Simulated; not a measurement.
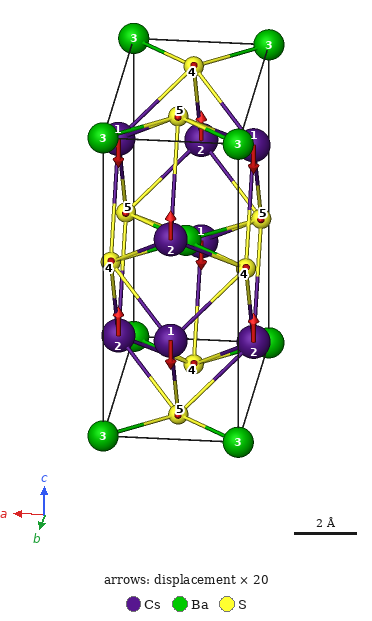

A relaxation of solid Cs2BaS2 (built on the K2PdO2-71 type type). The starting structure is drawn; red arrows show the displacements (the part carried along by the change of the cell is left out), magnified 20 times.

Style: ball-and-stick. Shown: the conventional cell (2 times the calculation's cell), from a free direction. Lengths and directions refer to the drawn axes.

Computed with DFT, r2SCAN+rVV10, plane waves, PAW. Set-up: plane-wave cutoff 500 eV; k-point mesh 6 × 6 × 6; occupations fermi dirac; smearing width 0.03 eV; no spin polarisation; cell and atoms relaxed; force threshold 0.01 eV/Å; at most 120 steps.

**What happened in the run?**

The largest moves relative to the cell, 0.052 Å, are those of Cs1 and Cs2. Cs1 goes along −c. By element the largest moves are Cs 0.052 Å, S 0.011 Å. Ba stays in place. The volume changes by +0.5 %, with a 4.403 → 4.463 Å (+1.4 %), b 8.277 → 8.370 Å (+1.1 %), c 10.475 → 10.270 Å (−2.0 %). Near-neighbour distances that change, for instance: Cs1–S4 4.024 → 3.928 Å, Cs1–S4 (another image) 3.513 → 3.560 Å, Cs1–Cs2 3.563 → 3.597 Å, Ba3–S4 3.015 → 3.046 Å. Among the angles between lasting bonds that change: S4–Cs1–S5 61.6° → 63.7°. The space group stays Immm (No. 71). The energy falls by 21.2 meV per cell of the calculation in 4 accepted moves (5 points after the start). Largest force component: 0.15 eV/Å at the start, 0.0024 eV/Å at the end. The pressure goes from 0.67 to 0.01 GPa. The SCF was repeated once at an unchanged geometry on a basis and grid sized afresh for the cell, which shifted the energy by 0.1 meV per cell of the calculation at most.

The r2SCAN+rVV10 relaxation behind this (5 atoms in its input) took 2.9 min of wall time on 2 threads of Arm Neoverse V1, with a peak memory of 1.6 GiB. The command was `dft run input.yaml --threads 2 --pin off --max-ram 2211MiB --backend cpu --events-out ev --progress --plain --runs-dir out`. The host was shared, so the time is rough. The program was a development build.
